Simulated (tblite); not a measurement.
# Frequency calculation of C4H10OP2Si2

The run: frequency calculation of C4H10OP2Si2. Method and program: GFN2-xTB harmonic vibrations, gas phase (tblite 0.8.0).

It belongs to a series of runs on one base structure; here: H on Si replaced by PH2.

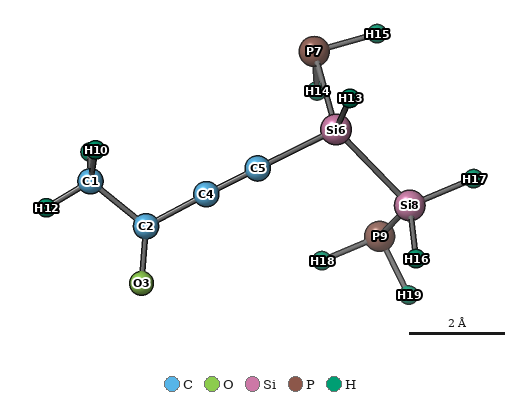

Fig. 1: The input geometry (ball-and-stick view, seen at a tilt; atoms are numbered from 1 in the order of the input).

### Summary

| quantity | value |
| --- | --- |
| outcome | converged |
| total energy | −710.9032 eV |
| zero-point energy | 72.2870 kcal/mol |
| hardware | 1 CPU thread, shared host |
| wall time | 2.2 s |
| peak memory | 0.18 GiB |

### The input
```
{"job": {"kind": "ir", "xc": "GFN2-xTB", "basis": "xTB"}, "charge": 0, "multiplicity": 1}
C     -2.917929     0.789597     2.590852
C     -2.749864     0.348949     1.159594
O     -3.615087     0.409873     0.319788
C     -1.429313    -0.153750     0.875549
C     -0.330848    -0.588145     0.611833
Si     1.392799    -1.114622     0.160298
P      2.677722     0.378328     1.259790
Si     1.610727    -1.100943    -2.175246
P      1.448564     1.034916    -2.842691
H     -2.697102    -0.042475     3.256889
H     -2.209539     1.587357     2.808499
H     -3.932884     1.141401     2.756578
H      1.590217    -2.410949     0.826746
H      2.539018     1.367058     0.297873
H      3.859280    -0.077278     0.698377
H      0.636908    -1.980819    -2.833049
H      2.944099    -1.536810    -2.617820
H      0.157785     1.206927    -2.374829
H      1.015644     0.750638    -4.122890
```

The first line tells a small driver script what to run in tblite; the rest is the geometry in Å.

Launch command:
```bash
OMP_NUM_THREADS=1 python <driver script> task.json out
```

### What the program printed
```
mode    cm-1     km/mol
  1       5.9      0.59
  2       8.7      6.09
  3      35.3      2.82
  4      46.3      1.22
  5      71.6      1.60
  6      90.5      3.07
  7      94.4      5.78
  8     102.8      3.46
  9     109.2      9.42
 10     122.8      1.05
 11     173.6      3.24
 12     244.0     19.98
 13     283.2      7.34
 14     328.0     26.25
 15     366.4     16.39
 16     387.4      8.19
 17     464.1      3.80
 18     490.9      9.98
 19     513.6      6.34
 20     521.9     71.25
 21     542.7    347.72
 22     568.8      2.31
 23     585.2    313.48
 24     602.4     76.71
 25     614.3     21.78
 26     674.9     37.38
 27     699.0     35.22
 28     715.8     59.78
 29     726.5     40.66
 30     787.5    230.20
 31     895.3     19.33
 32     982.7     23.81
 33     984.9     28.14
 34    1143.1     10.63
 35    1144.3     13.81
 36    1179.8    312.22
 37    1363.8     31.00
 38    1445.4     12.67
 39    1446.6     11.09
 40    1735.4    393.27
 41    2168.6    230.81
 42    2182.9    210.28
 43    2200.1    221.00
 44    2251.2     21.26
 45    2281.0    139.28
 46    2310.5     98.32
 47    2364.4    135.78
 48    2397.5    126.24
 49    3022.2      6.95
 50    3031.2      3.51
 51    3056.3     15.55
```

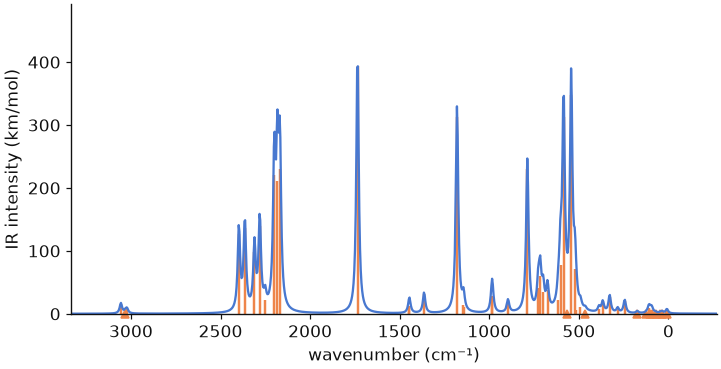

Fig. 2: Harmonic infrared spectrum, unscaled: sticks (degenerate modes added up, dark ones marked on the axis) with a Lorentzian envelope of 16 cm⁻¹ full width, scaled to the tallest stick. 51 modes from 6 to 3056 cm⁻¹, none imaginary. The strongest line is at 1735 cm⁻¹ (393 km/mol).

Hardware used: one thread of Arm Neoverse N1. The machine was shared with other jobs.
